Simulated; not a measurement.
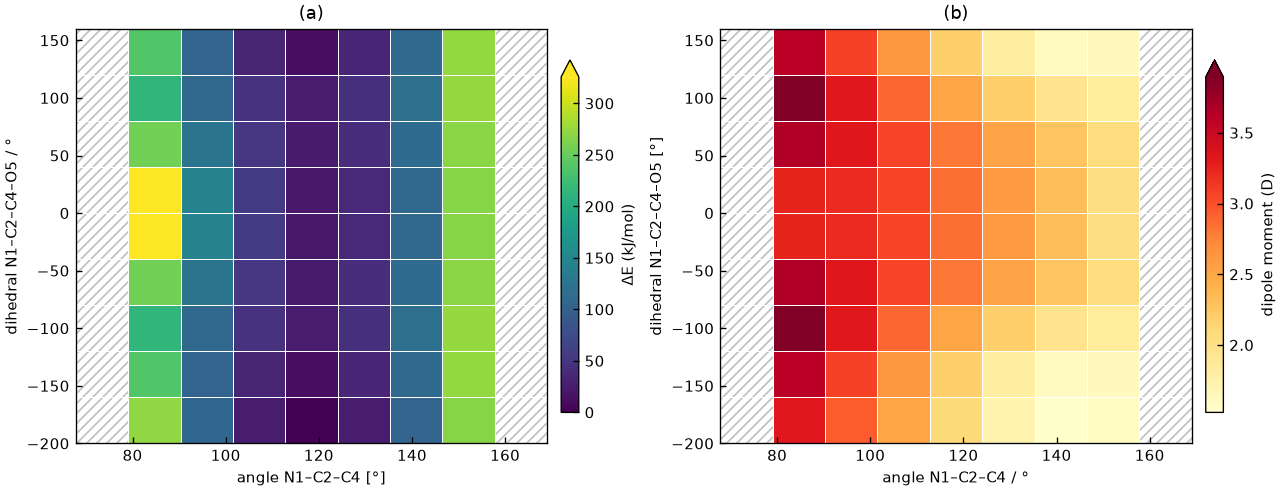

C₂H₂ClNO, SMILES N=C(Cl)C=O. First axis: angle N1–C2–C4. Second axis: dihedral N1–C2–C4–O5. Nothing is relaxed (all other coordinates rigid). The grid has 9 × 9 points; 35 points were computed and 28 follow by symmetry. At 18 points there is no value. Points are written as (first, second). Energies are in kJ/mol, from the lowest grid point. Computed with RKS BHLYP-D4/def2-TZVP.

Panel (a) is the energy; panel (b) is the computed dipole moment, in D.

The picture shows one coloured cell a grid point, one colour for all values above the top of the scale, hatched blanks where no value was computed.

How does the dipole moment vary over the map, and what is it at the lowest grid point?

Answer. Leaving out the highest fifth of the energies, it runs from 1.52 D at (140.9°, −180°) to 3.90 D at (84.7°, −100°). At the lowest grid point, (118.4°, −180°), it is 2.09 D.

Cost: the run behind this (7 atoms in its input) took 5.7 min (wall time) on one thread of Arm Neoverse V1. The host was shared, so the time is rough. The program was a development build.
